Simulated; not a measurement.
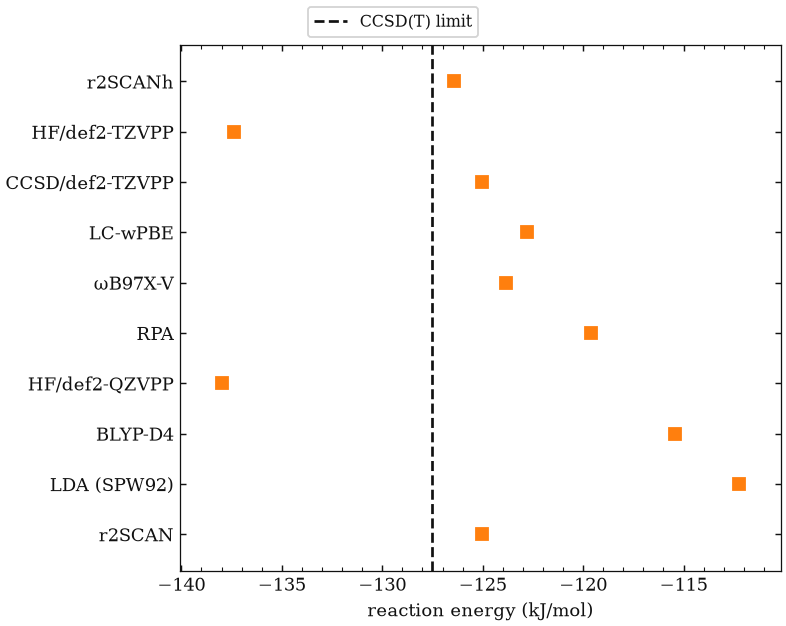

Electronic reaction energy of AlSi₃H₉O ([AlH2][SiH]([SiH3])O[SiH3]) + AlH₃S ([AlH2][SH]) → Al₂H₄S ([AlH2][S][AlH2]) + Si₃H₈O ([SiH3]O[SiH2][SiH3]) (SMILES in brackets) at several levels (functionals in def2-TZVPP unless a basis is named), isolated molecules at PBE0-D4 triple-zeta geometries, minima by their frequencies, no zero-point or thermal terms. The line is frozen-core CCSD(T) at the basis limit (MP2 extrapolated from triple and quadruple zeta, plus CCSD(T) less MP2 in a smaller set). RPA holds a correlation term that converges slowly with the basis, so part of the distance to the limit is basis error. No dispersion term is added to r2SCANh, LC-wPBE and r2SCAN. The distance of CCSD/def2-TZVPP to the limit includes basis error.

Which level comes closest to the line (CCSD(T) limit), and which misses most?

Closest r2SCANh (−126.4 kJ/mol), against −127.5 kJ/mol; farthest LDA (SPW92) (−112.2 kJ/mol).

Give the values.

```tsv
level	kJ/mol	less CCSD(T) limit
r2SCANh	−126.4	1.1
HF/def2-TZVPP	−137.4	−9.9
CCSD/def2-TZVPP	−125.0	2.5
LC-wPBE	−122.8	4.8
ωB97X-V	−123.8	3.7
RPA	−119.6	8.0
HF/def2-QZVPP	−138.0	−10.5
BLYP-D4	−115.4	12.1
LDA (SPW92)	−112.2	15.3
r2SCAN	−125.1	2.5
CCSD(T) limit	−127.5	0.0
```

Caveats: one conformer of each flexible molecule.
